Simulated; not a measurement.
# Ti: geometry relaxation (part 1 of 2)

- system: Ti (2 atoms in the cell)
- method: DFT, LDA, PAW with the program's default frozen-core files, scalar-relativistic, no spin polarisation

The structure was built on a prototype by a generator; it need not be a known phase. It belongs to a series of runs on one base structure; here: bulk cell relaxed.

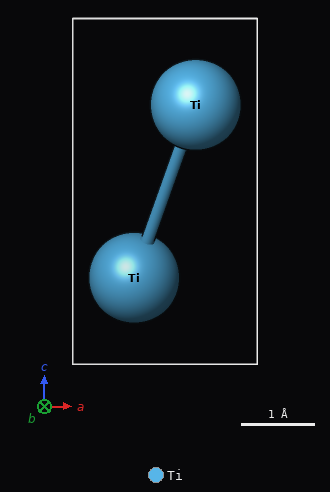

Fig. 1: The input geometry (ball-and-stick view of the cell of the calculation, along the b axis).

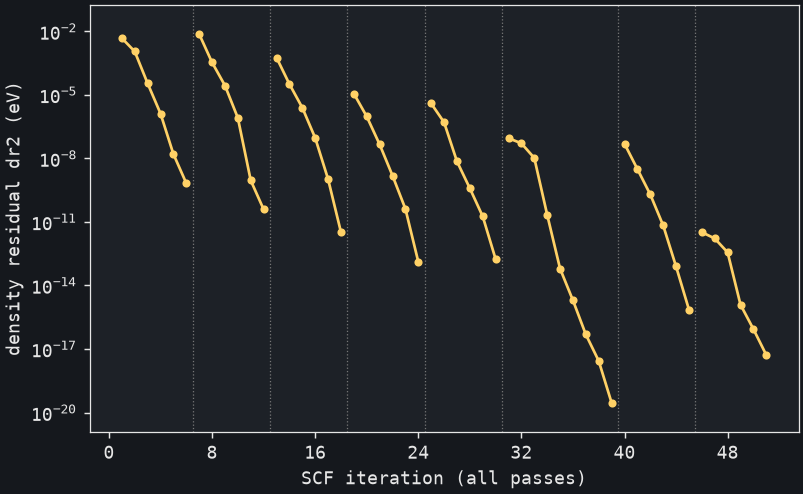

Fig. 2: Convergence of the self-consistent field: density residual dr2 against the SCF iteration. The dotted lines part the SCF passes of the relaxation: geometry steps, rejected trials and re-solves on a re-selected basis. The 8 passes take 6 to 9 iterations each, 51 in all.

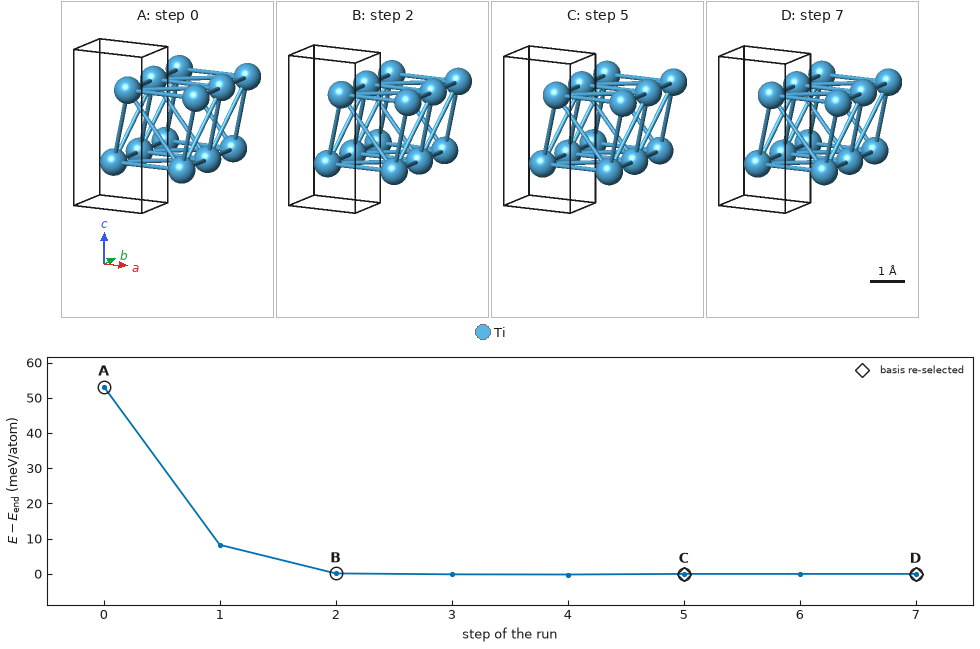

Fig. 3: Frames of the relaxation (ball-and-stick view of the cell of the calculation, repeated 2 × 3 × 1, seen slightly off an axis) above the curves, on which the letters mark them (the first geometry is step 0 here and step 1 in the log).

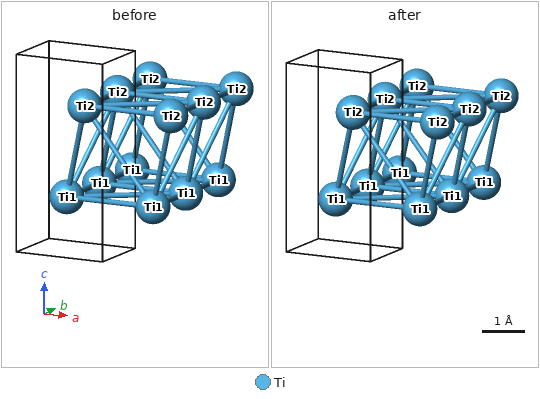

Fig. 4: Before (left) and after (right) the relaxation, at one scale (ball-and-stick view of the cell of the calculation, repeated 2 × 3 × 1, seen slightly off an axis). After 5 geometry steps the energy has fallen by 53.2 meV per atom. All forces vanish by symmetry, so only the cell relaxes. Pressure: −9.86 GPa at the start and 0.00 GPa at the end. 1 further SCF at an unchanged geometry re-selected the plane-wave basis for the new cell. No atom moves by more than 0.005 Å relative to the cell. The volume changes by −8.8 %, with a = b 2.931 → 2.864 Å (−2.3 %), c 4.749 → 4.538 Å (−4.4 %). Distances before and after: Ti1–Ti2 2.916 → 2.808 Å, Ti1–Ti1 2.931 → 2.864 Å. The space group stays P6_3/mmc (No. 194). The energy change given includes the shifts at the re-selections in mid-walk, which come without any move. A last SCF at the same geometry on a re-selected plane-wave basis shifts the energy by +0.0 meV per atom. (Atoms are counted from 1 in the order of the input.)

The input that produced these results follows, with the program's output.

## The input
```yaml
crystal:
  lattice:
    - [2.9313902092, 0.0, 0.0]
    - [-1.4656951046, 2.5386583896, 0.0]
    - [0.0, 0.0, 4.7488521389]
  atoms:
    - { symbol: Ti, position: [0.3333333333, 0.6666666667, 0.25] }
    - { symbol: Ti, position: [0.6666666667, 0.3333333333, 0.75] }
kpoints:
  mp_grid: { grid: [17, 17, 9] }
scf:
  occupations: { method: fermi_dirac, width: 0.1 }
hamiltonian:
  xc: lda
  pseudopotentials: { kind: paw }
output:
  forces: true
  stress: true
relax:
  f_tol: 0.005
  max_steps: 40
  cell: {}
```

Command:
```bash
dft run input.yaml --threads 2 --pin off --max-ram 4096MiB --backend cpu --events-out ev --progress --plain --runs-dir out
```

## The program's output
```
Engine: dft, x86_64-unknown-linux-gnu
Pseudopotentials: kind: paw
Pseudopotential: Ti, paw, valence charge 12, recommended cutoff 420 eV (normal), Ti.paw
Functional definition: SPW92
  exchange = slater_x
  correlation = pw_c
Crystal: 2 atoms, lattice volume = 35.340 Å³
Basis set: ecut = 420 eV, 687 PW (Γ)
Bands: 16, of which v1, the nominal top of the filled ones, is band 12 counted from 1 (11 counted from 0)
Symmetry: 24 space group operations
Space group: P63/mmc (ITA 194), of the structure as read, at distance tolerance 3.3e-5 Å
k-points: 165 of 2601
Non-local potential: Ti, projectors of the file, l = 0: 3, l = 1: 2, l = 2: 3, l = 3: 1
PAW form: soft (Blöchl's): semilocal exchange-correlation on the pseudo side does not see the compensation charge
PAW frozen core: Ti, regenerated for the run's functional, and the local potential with it (the file was generated under x = pbe(κ = 0.804, μ = 0.2195149727645171), c = pbe(β = 0.06672455060314922))
PAW one-centre angular grid: Ti, 590 points (default); XC on 64 Gauss nodes
Initial density: superposition of atomic densities (neutral atoms: chi_scale 0, normalization atom), corrected by the library's trained network
Initial wavefunctions: pseudopotential atomic-orbital guess
Functional: x = slater, c = lda
SCF iter   1: F=—  HF=-4900.532061 eV  |F-HF|=—  |Δ(HF+E_count)|=         —  Δρ=5.85e-3  dr2=4.77e-3  ethr=1.77e-3  ⟨swp⟩=3.8  Hψ=10797  notcnv=0
preconditioner: auto → none  [metal: Δε(μ)=0.012 eV  Ē_g=2.760 eV  σ=0.100 eV  W_gap=0.03  n_scr=8 (ndim 8)  ℏωp=17.7 eV  f_vac=0.000  D(μ)=2.36/eV (n_scr^D=22)  sad-step TF]
SCF iter   2: F=—  HF=-4900.531231 eV  |F-HF|=—  |Δ(HF+E_count)|=   8.30e-4  Δρ=2.92e-3  dr2=1.12e-3  ethr=1.99e-5  ⟨swp⟩=1.3  Hψ=4220  notcnv=0
SCF iter   3: F=—  HF=-4900.531364 eV  |F-HF|=—  |Δ(HF+E_count)|=   1.33e-4  Δρ=4.80e-4  dr2=3.49e-5  ethr=4.65e-6  ⟨swp⟩=1.0  Hψ=2649  notcnv=0
SCF iter   4: F=—  HF=-4900.531367 eV  |F-HF|=—  |Δ(HF+E_count)|=   2.57e-6  Δρ=6.51e-5  dr2=1.32e-6  ethr=1.45e-7  ⟨swp⟩=3.0  Hψ=5200  notcnv=0
iter 5 did not close the SCF: its close was put off for the readings that it lacked (scf_convergence_deferred on its scf_iter line)
SCF iter   5: F=-4900.531367 eV  HF=-4900.531367 eV  |F-HF|=1.36e-8  |Δ(HF+E_count)|=   2.73e-7  Δρ=8.39e-6  dr2=1.61e-8  ethr=5.50e-9  ⟨swp⟩=3.0  Hψ=5448  notcnv=0
SCF iter   6: F=-4900.531367 eV  HF=-4900.531367 eV  |F-HF|=7.46e-11  |Δ(HF+E_count)|=   1.78e-8  Δρ=1.51e-6  dr2=6.74e-10  ethr=6.71e-11  ⟨swp⟩=1.0  Hψ=8253  notcnv=0
SCF 1 converged in 6 iterations: F = -4900.531367 eV  dr2 = 6.74e-10
  greatest PAW one-centre occupation: 0.999 electrons in one spin orbital (limit 2), on the Ti atom at site 1 (counted from 0), in its partial waves of l = 0
relax step   1: F+E_penalty+E_count = -4900.53136663 eV  Δ(F+E_penalty+E_count) = +0.000e0 eV  max|allowed force component| = 2.683e-16 eV/Å  Δτ_max = 0.0000 Å  P = -9.857 GPa  Ω = 35.340 Å³  (6 SCF iters, dr2 threshold 1.00e-7 eV, accepted)
Crystal: 2 atoms, lattice volume = 31.113 Å³
Basis set: ecut = 420 eV, 603 PW (Γ)
Initial density: handed on by an earlier stage of this run
Initial wavefunctions: those handed on with the density
iter 1 solved again at ethr=3.01e-5 eV; its pass at ethr=3.10e-3 eV (dr2=7.22e-3 eV) is discarded
SCF iter   1: F=—  HF=-4900.621728 eV  |F-HF|=—  |Δ(HF+E_count)|=         —  Δρ=4.98e-3  dr2=7.46e-3  ethr=3.01e-5  ⟨swp⟩=1.0  Hψ=17740  notcnv=0
preconditioner: auto → none  [metal: Δε(μ)=0.011 eV  Ē_g=3.094 eV  σ=0.100 eV  W_gap=0.03  n_scr=8 (ndim 8)  ℏωp=18.8 eV  f_vac=0.000  D(μ)=2.04/eV (n_scr^D=22)]
SCF iter   2: F=—  HF=-4900.620717 eV  |F-HF|=—  |Δ(HF+E_count)|=   1.01e-3  Δρ=1.65e-3  dr2=3.41e-4  ethr=3.01e-5  ⟨swp⟩=2.8  Hψ=4945  notcnv=0
SCF iter   3: F=—  HF=-4900.621144 eV  |F-HF|=—  |Δ(HF+E_count)|=   4.27e-4  Δρ=4.87e-4  dr2=2.77e-5  ethr=1.42e-6  ⟨swp⟩=2.0  Hψ=3272  notcnv=0
SCF iter   4: F=—  HF=-4900.621231 eV  |F-HF|=—  |Δ(HF+E_count)|=   8.69e-5  Δρ=5.31e-5  dr2=8.20e-7  ethr=1.16e-7  ⟨swp⟩=2.0  Hψ=3338  notcnv=0
iter 5 did not close the SCF: its close was put off for the readings that it lacked (scf_convergence_deferred on its scf_iter line)
SCF iter   5: F=-4900.621231 eV  HF=-4900.621231 eV  |F-HF|=9.38e-10  |Δ(HF+E_count)|=   1.23e-8  Δρ=2.41e-6  dr2=9.17e-10  ethr=3.42e-9  ⟨swp⟩=2.0  Hψ=3251  notcnv=0
SCF iter   6: F=-4900.621231 eV  HF=-4900.621231 eV  |F-HF|=4.27e-11  |Δ(HF+E_count)|=  3.27e-10  Δρ=5.31e-7  dr2=3.94e-11  ethr=3.82e-12  ⟨swp⟩=1.0  Hψ=8163  notcnv=0
SCF 2 converged in 6 iterations: F = -4900.621231 eV  dr2 = 3.94e-11
relax step   2: F+E_penalty+E_count = -4900.62123111 eV  Δ(F+E_penalty+E_count) = -8.986e-2 eV  max|allowed force component| = 1.295e-16 eV/Å  Δτ_max = 0.0000 Å  P = +4.760 GPa  Ω = 31.113 Å³  energy of the carried Pulay correction = +9.365e-4 eV  (6 SCF iters, dr2 threshold 2.00e-7 eV, accepted)
Crystal: 2 atoms, lattice volume = 32.364 Å³
Basis set: ecut = 420 eV, 615 PW (Γ)
iter 1 solved again at ethr=2.10e-6 eV; its pass at ethr=3.10e-3 eV (dr2=5.05e-4 eV) is discarded
SCF iter   1: F=—  HF=-4900.637428 eV  |F-HF|=—  |Δ(HF+E_count)|=         —  Δρ=1.38e-3  dr2=5.77e-4  ethr=2.10e-6  ⟨swp⟩=2.0  Hψ=17755  notcnv=0
preconditioner: auto → none  [metal: Δε(μ)=0.008 eV  Ē_g=2.960 eV  σ=0.100 eV  W_gap=0.02  n_scr=8 (ndim 8)  ℏωp=18.5 eV  f_vac=0.000  D(μ)=2.16/eV (n_scr^D=22)]
SCF iter   2: F=—  HF=-4900.637419 eV  |F-HF|=—  |Δ(HF+E_count)|=   9.62e-6  Δρ=5.19e-4  dr2=3.25e-5  ethr=2.10e-6  ⟨swp⟩=2.9  Hψ=5169  notcnv=0
SCF iter   3: F=—  HF=-4900.637474 eV  |F-HF|=—  |Δ(HF+E_count)|=   5.51e-5  Δρ=1.44e-4  dr2=2.50e-6  ethr=1.35e-7  ⟨swp⟩=2.2  Hψ=3525  notcnv=0
iter 4 did not close the SCF: its close was put off for the readings that it lacked (scf_convergence_deferred on its scf_iter line)
SCF iter   4: F=-4900.637483 eV  HF=-4900.637483 eV  |F-HF|=4.05e-8  |Δ(HF+E_count)|=   9.23e-6  Δρ=1.72e-5  dr2=9.34e-8  ethr=1.04e-8  ⟨swp⟩=2.0  Hψ=3398  notcnv=0
iter 5 did not close the SCF: its close was put off for the readings that it lacked (scf_convergence_deferred on its scf_iter line)
SCF iter   5: F=-4900.637483 eV  HF=-4900.637483 eV  |F-HF|=9.20e-10  |Δ(HF+E_count)|=   1.72e-8  Δρ=2.35e-6  dr2=1.06e-9  ethr=3.89e-10  ⟨swp⟩=2.0  Hψ=3287  notcnv=0
SCF iter   6: F=-4900.637483 eV  HF=-4900.637483 eV  |F-HF|=6.37e-12  |Δ(HF+E_count)|=  5.78e-10  Δρ=2.07e-7  dr2=3.32e-12  ethr=4.43e-12  ⟨swp⟩=1.0  Hψ=8011  notcnv=0
SCF 3 converged in 6 iterations: F = -4900.637483 eV  dr2 = 3.32e-12
relax step   3: F+E_penalty+E_count = -4900.63748306 eV  Δ(F+E_penalty+E_count) = -1.625e-2 eV  max|allowed force component| = 9.252e-17 eV/Å  Δτ_max = 0.0000 Å  P = -0.478 GPa  Ω = 32.364 Å³  energy of the carried Pulay correction = +6.462e-4 eV  (6 SCF iters, dr2 threshold 2.00e-7 eV, accepted)
Crystal: 2 atoms, lattice volume = 32.254 Å³
iter 1 solved again at ethr=3.15e-8 eV; its pass at ethr=3.10e-3 eV (dr2=7.57e-6 eV) is discarded
SCF iter   1: F=—  HF=-4900.638006 eV  |F-HF|=—  |Δ(HF+E_count)|=         —  Δρ=2.15e-4  dr2=1.15e-5  ethr=3.15e-8  ⟨swp⟩=2.4  Hψ=17600  notcnv=0
preconditioner: auto → none  [metal: Δε(μ)=0.017 eV  Ē_g=2.976 eV  σ=0.100 eV  W_gap=0.04  n_scr=8 (ndim 8)  ℏωp=18.5 eV  f_vac=0.000  D(μ)=2.14/eV (n_scr^D=22)]
SCF iter   2: F=—  HF=-4900.638004 eV  |F-HF|=—  |Δ(HF+E_count)|=   2.08e-6  Δρ=8.70e-5  dr2=9.57e-7  ethr=3.15e-8  ⟨swp⟩=3.0  Hψ=5273  notcnv=0
iter 3 did not close the SCF: its close was put off for the readings that it lacked (scf_convergence_deferred on its scf_iter line)
SCF iter   3: F=-4900.638004 eV  HF=-4900.638004 eV  |F-HF|=3.36e-8  |Δ(HF+E_count)|=   2.53e-7  Δρ=2.04e-5  dr2=4.60e-8  ethr=3.99e-9  ⟨swp⟩=2.3  Hψ=3339  notcnv=0
iter 4 did not close the SCF: its close was put off for the readings that it lacked (scf_convergence_deferred on its scf_iter line)
SCF iter   4: F=-4900.638004 eV  HF=-4900.638004 eV  |F-HF|=9.22e-10  |Δ(HF+E_count)|=   4.60e-8  Δρ=2.95e-6  dr2=1.54e-9  ethr=1.92e-10  ⟨swp⟩=2.1  Hψ=3372  notcnv=0
iter 5 did not close the SCF: its close was put off for the readings that it lacked (scf_convergence_deferred on its scf_iter line)
SCF iter   5: F=-4900.638004 eV  HF=-4900.638004 eV  |F-HF|=2.64e-11  |Δ(HF+E_count)|=   1.18e-9  Δρ=4.07e-7  dr2=4.18e-11  ethr=6.41e-12  ⟨swp⟩=2.1  Hψ=3479  notcnv=0
SCF iter   6: F=-4900.638004 eV  HF=-4900.638004 eV  |F-HF|=1.82e-12  |Δ(HF+E_count)|=  1.73e-11  Δρ=3.68e-8  dr2=1.32e-13  ethr=1.00e-12  ⟨swp⟩=1.0  Hψ=5943  notcnv=0
SCF 4 converged in 6 iterations: F = -4900.638004 eV  dr2 = 1.32e-13
relax step   4: F+E_penalty+E_count = -4900.63800384 eV  Δ(F+E_penalty+E_count) = -5.208e-4 eV  max|allowed force component| = 4.996e-16 eV/Å  Δτ_max = 0.0000 Å  P = -0.040 GPa  Ω = 32.254 Å³  energy of the carried Pulay correction = +6.708e-4 eV  (6 SCF iters, dr2 threshold 2.00e-7 eV, accepted)
Crystal: 2 atoms, lattice volume = 32.251 Å³
iter 1 solved again at ethr=9.49e-9 eV; its pass at ethr=3.10e-3 eV (dr2=2.28e-6 eV) is discarded
```

Cost: the run behind this (2 atoms in its input) needed 9.8 s on 2 threads of Intel Xeon 6975P-C (Granite Rapids), with a peak memory of 0.43 GiB. The host was shared, and the program was a development build.
